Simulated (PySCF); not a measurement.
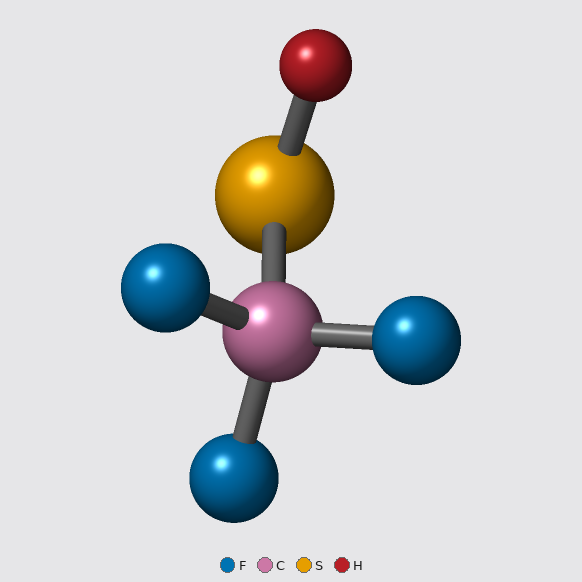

(Drawn from a calculation with PySCF.)

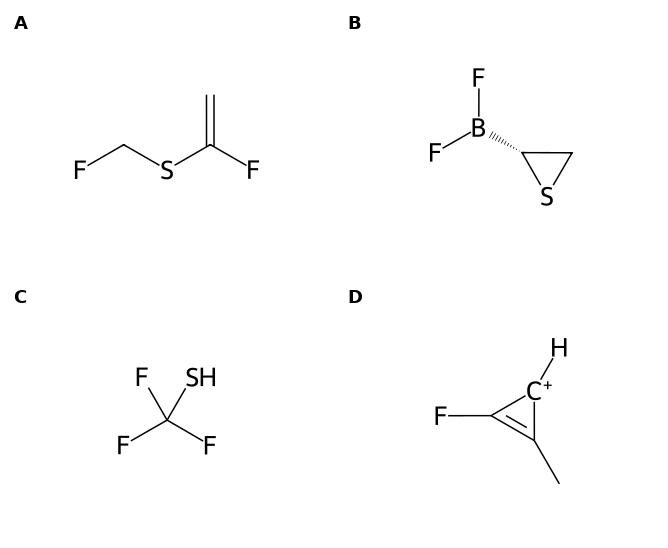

Which structural formula matches the 3D model?

C, `FC(F)(F)S`.

Run times: 4 timed runs behind this (inputs of 6 to 10 atoms) needed 13 to 29 s of wall time each, on one thread (processor not recorded).
